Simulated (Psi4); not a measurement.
# MP3/6-31G(d) (spherical functions) run of C4H9ClO (2-chloroethyl ethyl ether)

Aim: the vertical ionisation energy of C4H9ClO (2-chloroethyl ethyl ether) at MP3/6-31G* (spherical functions), from 2 runs. 

The results are computed with Psi4 1.11.

1 further run of the same task is left out (set aside as unsound or not needed).

## Step 1: The structure to begin with

C4H9ClO: 15 atoms, total charge 0, spin state singlet. As SMILES, `CCOCCCl`. The coordinates come from a PBE0-D4/def2-TZVP relaxation. This is one conformer, not always the lowest.

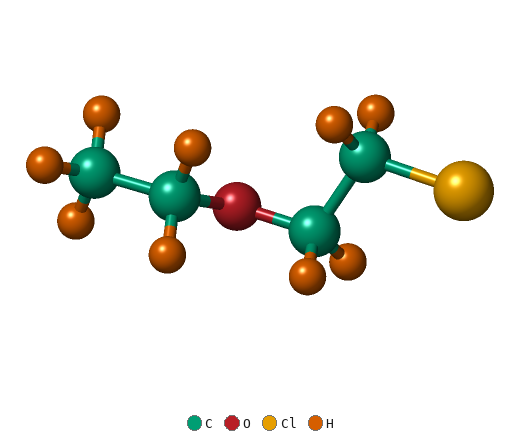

Viewed from a chosen angle; carbon teal, oxygen red, chlorine amber, hydrogen orange.

## Step 2: A single-point energy at MP3/6-31G(d) (spherical functions)

Contents of job.in:

```
memory 1600 MB

molecule {
  0 1
  C
  C 1 r2
  O 2 r3 1 a3
  C 3 r4 2 a4 1 d4
  C 4 r5 3 a5 2 d5
  Cl 5 r6 4 a6 3 d6
  H 1 r7 2 a7 3 d7
  H 1 r8 7 a8 2 d8
  H 1 r9 8 a9 7 d9
  H 2 r10 3 a10 4 d10
  H 2 r11 10 a11 3 d11
  H 4 r12 3 a12 2 d12
  H 4 r13 12 a13 3 d13
  H 5 r14 4 a14 13 d14
  H 5 r15 14 a15 4 d15

  r2 = 1.506534
  r3 = 1.411269
  a3 = 108.4643
  r4 = 1.402387
  a4 = 114.28325
  d4 = -177.92608
  r5 = 1.517357
  a5 = 111.29047
  d5 = -84.29828
  r6 = 1.779899
  a6 = 109.93767
  d6 = -178.7504
  r7 = 1.091607
  a7 = 110.6228
  d7 = -60.634
  r8 = 1.091506
  a8 = 108.30802
  d8 = -121.27872
  r9 = 1.092058
  a9 = 108.55216
  d9 = 117.56853
  r10 = 1.099246
  a10 = 110.85326
  d10 = 61.01631
  r11 = 1.100084
  a11 = 107.20942
  d11 = 119.42042
  r12 = 1.098224
  a12 = 111.28512
  d12 = 38.55991
  r13 = 1.092362
  a13 = 107.83028
  d13 = -117.38959
  r14 = 1.089123
  a14 = 112.04144
  d14 = -179.43193
  r15 = 1.089011
  a15 = 109.24885
  d15 = 123.03361
  units angstrom
  symmetry c1
  no_reorient
  no_com
}

set puream true
set e_convergence 1e-09
set d_convergence 1e-08
set scf_type pk
set num_frozen_docc 10
set mp_type conv

energy_value, wavefunction = energy('mp3/6-31G*', return_wfn=True)
```

Launch:

```console
$ psi4 job.in job.out -n 1
```

job.out:

```text
[...]
  Running in c1 symmetry.
[...]
  Nuclear repulsion =  294.677949884785335
[...]
  Multiplicity = 1
[...]
  Nalpha       = 29
  Nbeta        = 29
[...]
    Number of basis functions: 106
[...]
   @RHF iter   1:  -690.93763234343737   -6.97682e-01   3.77056e-03 ADIIS/DIIS
[...]
   @RHF iter  11:  -691.03987452441652   -9.89075e-12   8.55394e-09 DIIS
[...]
    Orbital Energies [Eh]
    ---------------------
    Doubly Occupied:
       1A   -104.806464     2A    -20.568887     3A    -11.289130
       4A    -11.288118     5A    -11.282449     6A    -11.217669
       7A    -10.546217     8A     -8.014733     9A     -8.011493
      10A     -8.011425    11A     -1.391269    12A     -1.144200
      13A     -1.041345    14A     -0.968972    15A     -0.863991
      16A     -0.828228    17A     -0.682865    18A     -0.675519
      19A     -0.666283    20A     -0.601727    21A     -0.588156
      22A     -0.557406    23A     -0.534586    24A     -0.518907
      25A     -0.508984    26A     -0.482339    27A     -0.451372
      28A     -0.435077    29A     -0.417837
[...]
  @RHF Final Energy:  -691.03987452441652
   => Energetics <=
    Nuclear Repulsion Energy =            294.6779498847853347
    One-Electron Energy =               -1534.6443488656291265
    Two-Electron Energy =                 548.9265244564271597
    Total Energy =                       -691.0398745244165184
[...]
 Multipole Moments:
 ------------------------------------------------------------------------------------
     Multipole            Electronic (a.u.)      Nuclear  (a.u.)        Total (a.u.)
 ------------------------------------------------------------------------------------
 L = 1.  Multiply by 2.5417464519 to convert [e a0] to [Debye]
 Dipole X            :          2.9574649           -2.9893303           -0.0318654
 Dipole Y            :         -4.5909428            5.1642184            0.5732756
 Dipole Z            :         13.0529207          -13.6721938           -0.6192731
 Magnitude           :                                                    0.8444877
[...]
	SCS-MP2 Total Energy (a.u.)        :  -691.84662603674576
	SOS-MP2 Total Energy (a.u.)        :  -691.84015082500355
[...]
	SOS-PI-MP2 Total Energy (a.u.)     :  -691.90171054043321
[...]
	MP2 Total Energy (a.u.)            :  -691.85957646022985
[...]
	SCS-MP3 Total Energy (a.u.)        :  -691.85970285417807
[...]
	MP3 Total Energy (a.u.)            :  -691.91188372995930
[...]
```

Run time: 22 s. Hardware: 1 thread of Intel Xeon 6975P-C (Granite Rapids), shared host; peak memory 0.92 GiB.

## Step 3: The doublet cation, same level

Contents of c4h9clo.xyz:

```xyz
15
C4H9ClO
C      0.446910    -2.343120    -0.072080
C      0.664010    -0.853380    -0.015630
O     -0.448870    -0.216840    -0.605540
C     -0.352230     1.181190    -0.659050
C     -0.804940     1.814990     0.643150
Cl    -0.701940     3.587860     0.523300
H     -0.452990    -2.621690     0.479450
H      0.331820    -2.674280    -1.105750
H      1.298130    -2.867000     0.367880
H      0.793480    -0.528730     1.026570
H      1.577870    -0.572640    -0.559900
H      0.671920     1.501350    -0.892950
H     -1.001940     1.520450    -1.469010
H     -0.179950     1.514470     1.482950
H     -1.841280     1.557350     0.856610
```

Contents of c4h9clo.py:

```python
import psi4

psi4.set_memory(1600000000)
psi4.set_num_threads(1)
psi4.core.set_output_file('output.dat', False)

with open('c4h9clo.xyz') as f:
    atoms = ''.join(f.readlines()[2:])
molecule = psi4.geometry('1 2\n' + atoms + 'symmetry c1')

psi4.set_options({
    'basis': '6-31G*',
    'reference': 'uhf',
    'puream': True,
    'e_convergence': 1e-09,
    'd_convergence': 1e-08,
    'scf_type': 'pk',
    'num_frozen_docc': 10,
    'maxiter': 100,
    'mp_type': 'conv',
})

e, wfn = psi4.energy("mp3", return_wfn=True)
print('E =', round(e, 9))
```

Launch:

```console
$ python c4h9clo.py
```

output.dat:

```text
[...]
  Running in c1 symmetry.
[...]
  Nuclear repulsion =  294.677931804458865
[...]
  Multiplicity = 2
[...]
  Nalpha       = 29
  Nbeta        = 28
[...]
    Number of basis functions: 106
[...]
   @UHF iter   1:  -690.55420553392571   -3.14256e-01   3.55872e-03 ADIIS/DIIS
[...]
   @UHF iter  21:  -690.71007237920924   -1.26192e-11   8.78146e-09 DIIS
[...]
   @S^2 Observed:                7.632899134E-01
[...]
    Orbital Energies [Eh]
    ---------------------
    Alpha Occupied:
       1A   -104.974773     2A    -21.007677     3A    -11.525084
       4A    -11.523160     5A    -11.487807     6A    -11.402182
       7A    -10.713384     8A     -8.182121     9A     -8.178259
      10A     -8.178036    11A     -1.803285    12A     -1.338618
      13A     -1.281189    14A     -1.191947    15A     -1.103117
      16A     -1.086005    17A     -1.032325    18A     -0.960215
      19A     -0.941437    20A     -0.848653    21A     -0.827929
      22A     -0.767911    23A     -0.750202    24A     -0.736916
      25A     -0.727632    26A     -0.719321    27A     -0.701388
      28A     -0.604328    29A     -0.597185
    Alpha Virtual:
[...]
  @UHF Final Energy:  -690.71007237920924
   => Energetics <=
    Nuclear Repulsion Energy =            294.6779318044588649
    One-Electron Energy =               -1521.6880734509550166
    Two-Electron Energy =                 536.3000692672868581
    Total Energy =                       -690.7100723792092367
  UHF NO Occupations:
  HONO-2 :   27  A 1.9979562
  HONO-1 :   28  A 1.9975482
[...]
 Multipole Moments:
 ------------------------------------------------------------------------------------
     Multipole            Electronic (a.u.)      Nuclear  (a.u.)        Total (a.u.)
 ------------------------------------------------------------------------------------
 L = 1.  Multiply by 2.5417464519 to convert [e a0] to [Debye]
 Dipole X            :         -3.1356471            3.9275306            0.7918835
 Dipole Y            :         12.0748084          -14.3670690           -2.2922606
 Dipole Z            :          0.4159207           -0.8342566           -0.4183359
 Magnitude           :                                                    2.4610045
[...]
	SCS-MP2 Total Energy (a.u.)        :  -691.47880232328475
	SOS-MP2 Total Energy (a.u.)        :  -691.47349447804174
[...]
	SOS-PI-MP2 Total Energy (a.u.)     :  -691.53221925487492
[...]
	MP2 Total Energy (a.u.)            :  -691.48941801377089
[...]
	SCS-MP3 Total Energy (a.u.)        :  -691.49392073508830
[...]
	MP3 Total Energy (a.u.)            :  -691.54989166098483
[...]
```

On the terminal:

```text
E = -691.549891661
```

It took 37 s on 1 thread of Intel Xeon 6975P-C (Granite Rapids), shared host; peak memory 0.93 GiB.

## Step 4: Summary of results

Level: MP3/6-31G* (spherical functions), 10 core orbitals frozen.

| quantity | value |
| --- | --- |
| singlet C4H9ClO: total energy | -691.91188 Eh |
| singlet C4H9ClO: HOMO energy (Hartree–Fock orbitals) | -11.37 eV |
| singlet C4H9ClO: LUMO energy (Hartree–Fock orbitals) | 5.23 eV |
| singlet C4H9ClO: HOMO–LUMO gap (Hartree–Fock orbitals) | 16.60 eV |
| singlet C4H9ClO: correlation energy (10 core orbitals frozen) | -872.0 mEh |
| doublet cation: total energy | -691.54989 Eh |
| doublet cation: HOMO energy (Hartree–Fock orbitals) (highest over α and β) | -16.24 eV |
| doublet cation: LUMO energy (Hartree–Fock orbitals) (lowest over α and β) | -6.20 eV |
| doublet cation: correlation energy (10 core orbitals frozen) | -839.8 mEh |
| doublet cation: ⟨S²⟩ of the reference determinant | 0.763 |
| vertical ionisation energy (to the doublet cation) | 9.850 eV |

**Reading.** The vertical ionisation energy comes to 9.85 eV (950 kJ/mol).
